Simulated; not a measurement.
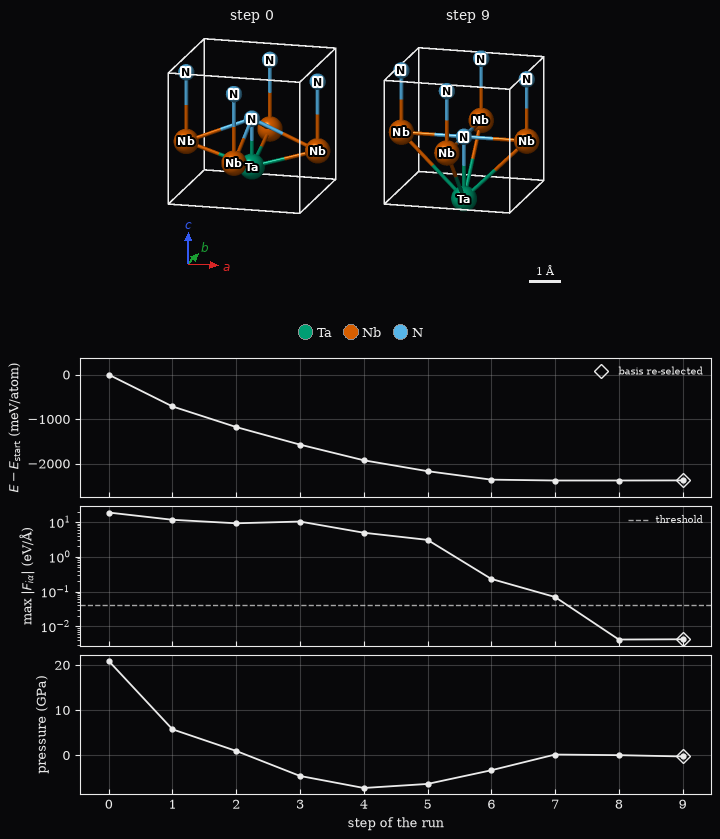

First and last geometry of a relaxation of crystalline TaNb2N3 (a generated structure, set up in P4mm) (coarse preliminary run), with the history of the run. The picture is a ball-and-stick view of the cell of the calculation, seen slightly off an axis.

The calculation used DFT PBE, scalar-relativistic, plane waves, PAW. (plane-wave cutoff 420 eV; k-point mesh 4 × 4 × 4; occupations gaussian; smearing width 0.1 eV; no spin polarisation; cell and atoms relaxed; force threshold 0.04 eV/Å; at most 70 steps)

Q: Did the run converge, and what did it change?

A: It converged. After 8 accepted moves (9 points after the start) the energy has fallen by 2377 meV per atom. Largest force component: 19 eV/Å at the start, 0.0043 eV/Å at the end. Pressure: 20.90 GPa at the start and −0.27 GPa at the end. At 1 point the geometry stayed and the basis and grid were re-selected for the new cell (energy shift of 2.2 meV per atom at most each time). The largest move relative to the cell is that of the Ta atom, 1.03 Å along −c. By element the largest moves are Ta 1.03 Å, N 0.46 Å, Nb 0.43 Å. The drawn cell changes as follows: a = b 4.516 → 4.306 Å (−4.7 %), c 4.501 → 4.247 Å (−5.6 %); the volume changes by −14.2 %. Near-neighbour distances that change, for instance: Nb–Ta 4.420 → 3.024 Å, N–Ta 2.855 → 2.123 Å, Nb–Ta 2.364 → 3.024 Å, N–Ta 2.670 → 2.153 Å. New near contacts form: Nb–Ta (4.42 → 3.02 Å). Among the angles between lasting bonds that change: Ta–N–Ta 115.5° → 180.0°, Ta–Nb–Ta 145.5° → 90.8°, N–Nb–N 134.6° → 180.0°. The space group (tolerance 0.01 Å) goes from P4mm (No. 99) to P4/mmm (No. 123). Cost: 2.3 min on 1 thread of AMD EPYC (Zen 3) (shared host), peak memory 0.4 GiB.
